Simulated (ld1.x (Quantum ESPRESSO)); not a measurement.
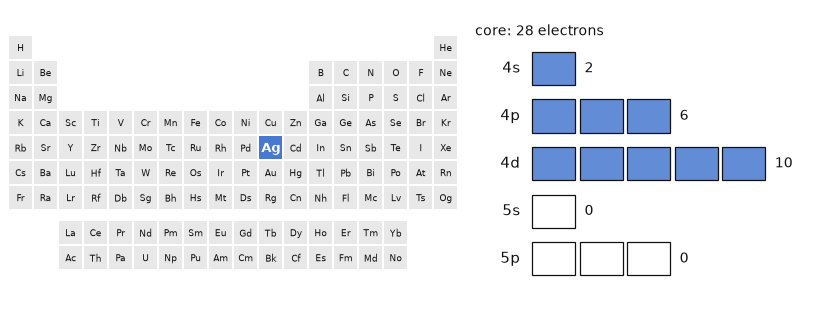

**Figure 1.** Left, the place of silver in the periodic table; right, the valence shells of the reference configuration: a box for each of the 2l + 1 orbitals, shaded by the share of the shell that is filled, with the electron count at the right.

# Pseudopotential generation, with input and output: Ag

System: silver (Ag, Z = 47), core [Ar] 3d10, reference valence 4s2 4p6 4d10 5s0 5p0 (an ion of charge +1), valence charge 19.
Method: PAW potential, PBE, scalar-relativistic, made with ld1.x (Quantum ESPRESSO) 7.5.

**Input**
```
 &input
   title='Ag', zed=47., rel=1, dft='PBE', iswitch=3,
   config='[Kr] 4d10 5s0 5p0',
   nld=3, rlderiv=2.25, eminld=-10.0, emaxld=5.0, deld=0.04
 /
 &inputp
   pseudotype=3, lpaw=.true., tm=.true., lloc=-1, rcloc=1.80,
   nlcc=.true., new_core_ps=.true., rcore=0.80,
   which_augfun='PSQ', rmatch_augfun=1.20,
   file_pseudopw='Ag.UPF', file_wfcaegen='ae.wfc', file_wfcncgen='nc.wfc', file_beta='beta', file_chi='chi', file_wfcusgen='us.wfc'
 /
6
4S  1  0   2.00   0.00  1.20  1.30  0.0
5S  2  0   0.00   0.00  1.20  1.30  0.0
4P  2  1   6.00   0.00  1.80  2.05  0.0
5P  3  1   0.00   0.00  1.80  2.05  0.0
4D  3  2  10.00   0.00  1.40  1.65  0.0
4D  3  2   0.00  -0.75  1.40  1.65  0.0
 &test
   configts(1)='4s2 4p6 4d10 5s0 5p0'
 /
```

Hardware: 1 CPU thread, shared host.

Command:
```bash
ld1.x < Ag.in > Ag.out
```

**The program's output**
```
     Program LD1 v.7.5
     --------------------------- All-electron run ----------------------------

     Ag
     scalar relativistic calculation

     atomic number is 47.00
     dft =PBE   lsd =0 sic =0 latt =0  beta=0.20 tr2=1.0E-14
     Exchange-correlation= PBE
                           (   1   4   3   4   0   0   0)
     mesh =1237 r(mesh) =  99.46963 a.u. xmin = -7.00 dx = 0.01250
     1 Ry =  13.60569312 eV, c = 137.03599908

     n l     nl                  e(Ry)          e(Ha)          e(eV)
     1 0     1S 1( 2.00)     -1862.3559      -931.1780    -25338.6433
     2 0     2S 1( 2.00)      -274.7095      -137.3548     -3737.6135
     2 1     2P 1( 6.00)      -246.4634      -123.2317     -3353.3052
     3 0     3S 1( 2.00)       -50.8492       -25.4246      -691.8387
     3 1     3P 1( 6.00)       -41.5719       -20.7859      -565.6142
     4 0     4S 1( 2.00)        -7.5907        -3.7953      -103.2761
     4 1     4P 1( 6.00)        -4.9114        -2.4557       -66.8237
     3 2     3D 1(10.00)       -26.9438       -13.4719      -366.5891
     4 2     4D 1(10.00)        -1.1494        -0.5747       -15.6386
     5 0     5S 1( 0.00)        -0.8295        -0.4148       -11.2862
     5 1     5P 1( 0.00)        -0.4627        -0.2314        -6.2959

     final scf error:  5.4E-15 reached in  32 iterations

     Etot =  -10631.505396 Ry,   -5315.752698 Ha, -144648.999851 eV

     Ekin =   11045.094307 Ry,    5522.547153 Ha,  150276.163655 eV
     Encl =  -25671.309071 Ry,  -12835.654535 Ha, -349275.953280 eV
     Eh   =    4292.546881 Ry,    2146.273440 Ha,   58403.075573 eV
     Exc  =    -297.837513 Ry,    -148.918756 Ha,   -4052.285799 eV

     normalization and overlap integrals

     s(1S/1S) =  1.000000  <r> =   0.0311  <r2> =    0.0013  r(max) =   0.0202
     s(2S/2S) =  1.000000  <r> =   0.1349  <r2> =    0.0215  r(max) =   0.1136
     s(2P/2P) =  1.000000  <r> =   0.1177  <r2> =    0.0169  r(max) =   0.0907
     s(3S/3S) =  1.000000  <r> =   0.3685  <r2> =    0.1554  r(max) =   0.3328
     s(3P/3P) =  1.000000  <r> =   0.3676  <r2> =    0.1569  r(max) =   0.3246
     s(4S/4S) =  1.000000  <r> =   0.9126  <r2> =    0.9442  r(max) =   0.8186
     s(4P/4P) =  1.000000  <r> =   1.0016  <r2> =    1.1511  r(max) =   0.8824
     s(3D/3D) =  1.000000  <r> =   0.3458  <r2> =    0.1425  r(max) =   0.2725
     s(4D/4D) =  1.000000  <r> =   1.3872  <r2> =    2.3591  r(max) =   1.0381
     s(5S/5S) =  1.000000  <r> =   2.8277  <r2> =    9.1164  r(max) =   2.3687
     s(5P/5P) =  1.000000  <r> =   3.7088  <r2> =   15.7877  r(max) =   3.0798

     ------------------------ End of All-electron run ------------------------

     --------------------- Generating PAW atomic setup --------------------

      Generating local potential from pseudized AE potential:
      Matching radius rcloc =   1.8000

      Local pseudo, rcloc= 1.822 Estimated cut-off energy=     7.32 Ry

      Computing core charge for nlcc:

       r > 0.81 : true rho core
      Core charge pseudized with two Bessel functions
      Integrated core pseudo-charge :   6.26
      Wfc-us  4S rcutus= 1.316  Estimated cut-off energy=    30.80 Ry
      Wfc-us  5S rcutus= 1.316  Estimated cut-off energy=    59.45 Ry
      Wfc-us  4P rcutus= 2.064  Estimated cut-off energy=    20.90 Ry
      Wfc-us  5P rcutus= 2.064  Estimated cut-off energy=    15.99 Ry
      Wfc-us  4D rcutus= 1.648  Estimated cut-off energy=    42.71 Ry
      Wfc-us  4D rcutus= 1.648  Estimated cut-off energy=    44.66 Ry

     Required augmentation: PSQ   radius:    1.200000

     Q pseudized with Bessel functions
     Expected ecutrho=     278.1663 due to l1=  2   l2=  2

 %%%%%%%%%%%%%%%%%%%%%%%%%%%%%%%%%%%%%%%%%%%%%%%%%%%%%%%%%%%%%%%%%%%%%%%%%%%%%%
     Error in routine new_paw_hamiltonian (1):
     negative rho
 %%%%%%%%%%%%%%%%%%%%%%%%%%%%%%%%%%%%%%%%%%%%%%%%%%%%%%%%%%%%%%%%%%%%%%%%%%%%%%

     stopping ...
```

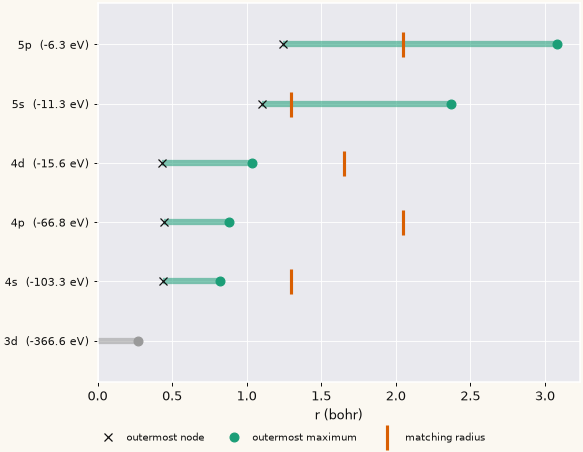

**Figure 2.** Outer shells of the all-electron reference atom: each bar runs from the outermost node (or the nucleus) to the outermost maximum of u(r); the tick is the radius chosen for the pseudo-wave. Shells without a tick have no pseudo-wave of their own. Levels, nodes and maxima are from ld1.x, scalar-relativistic.

- Radii against the shells: 4s: 1.30 bohr, outside the maximum; 4p: 2.05 bohr, outside the maximum; 4d: 1.65 bohr, outside the maximum; 5s: 1.30 bohr, between node and maximum; 5p: 2.05 bohr, between node and maximum.

**Outcome**

| quantity | value |
| --- | --- |
| outcome | ended with an error |

**Diagnosis**

The generator stopped with the message “new_paw_hamiltonian: negative rho”. In words: the spherical valence density built from the smooth waves and the augmentation charge turned negative at some radius.

Time and hardware: the calculation behind this lasted 0.15 s of wall time on one thread (processor not recorded).
